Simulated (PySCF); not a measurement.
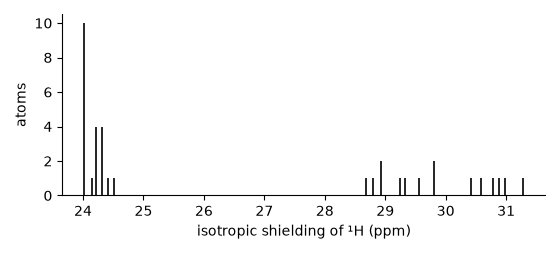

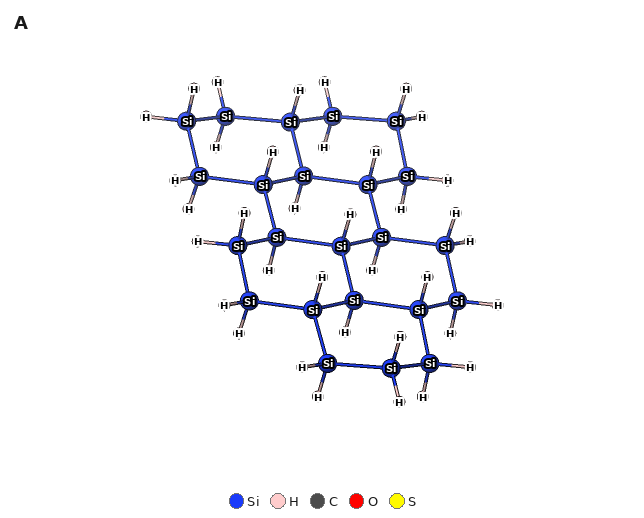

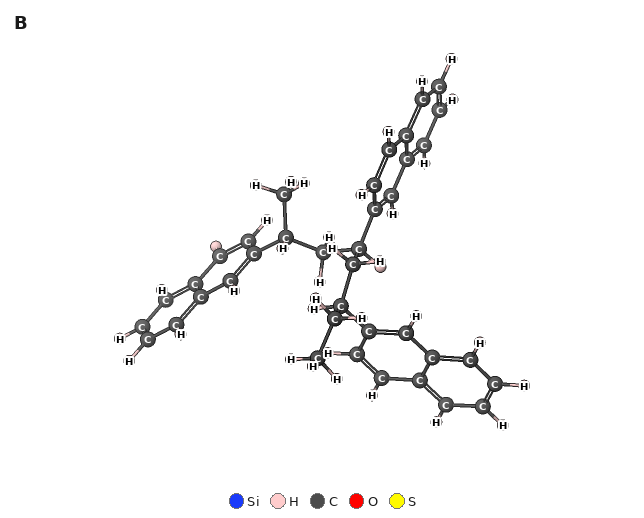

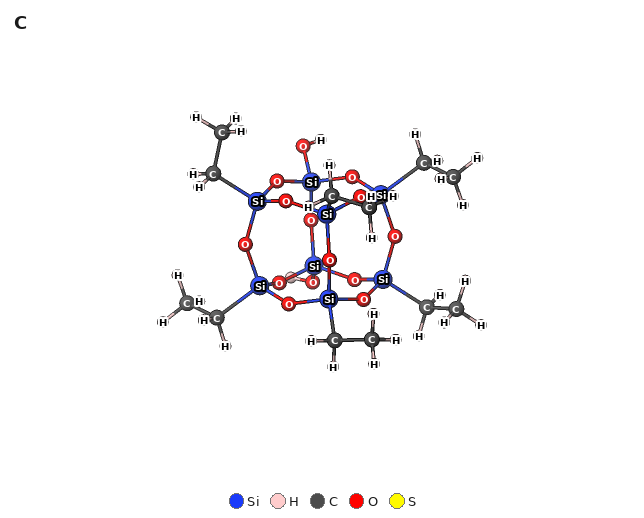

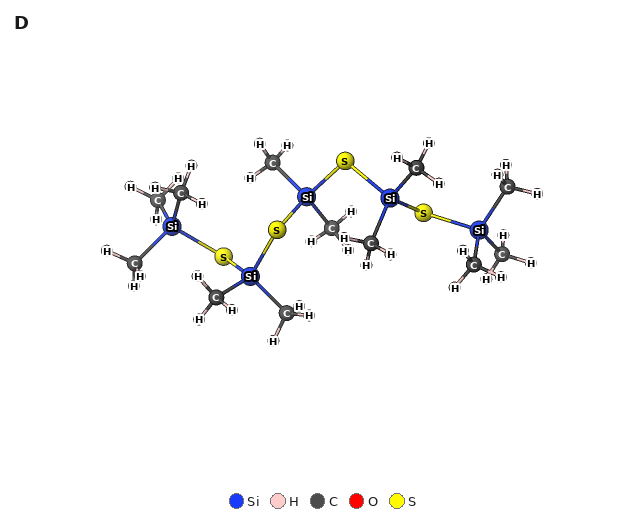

The sticks are computed shieldings of one of the molecules, for one fixed geometry (GFN2-xTB) without averaging over rotations. Low shielding means a high chemical shift. Method: GIAO KT3/pcSseg-1 NMR shielding, non-relativistic, gas phase (PySCF 2.14.0).

### Match the spectrum to a structure.

B, `CC[C@@H](C[C@@H](C[C@@H](C)c1ccc2ccccc2c1)c1ccc2ccccc2c1)c1ccc2ccccc2c1`. Its 36 H atoms give lines at 24.02 (10 atoms), 24.15, 24.22 (4 atoms), 24.31 (4 atoms), 24.42, 24.51, 28.68, 28.80, 28.93 (2 atoms), 29.25, 29.33, 29.56, 29.81 (2 atoms), 30.41, 30.59, 30.78, 30.89, 30.98, 31.29 ppm.

The geometry is semi-empirical. Around Si such bond lengths and angles can be off by a tenth of an ångström or more and by several degrees, and values that hang on the shape move with them.

Timing: 4 timed runs behind this (KT3/pcSseg-1 NMR shielding; inputs of 57 to 74 atoms) needed 55 to 91 s of wall time each, on 2 to 4 threads of various Arm Neoverse and Intel Xeon processors. The hosts were shared, so the times are rough.
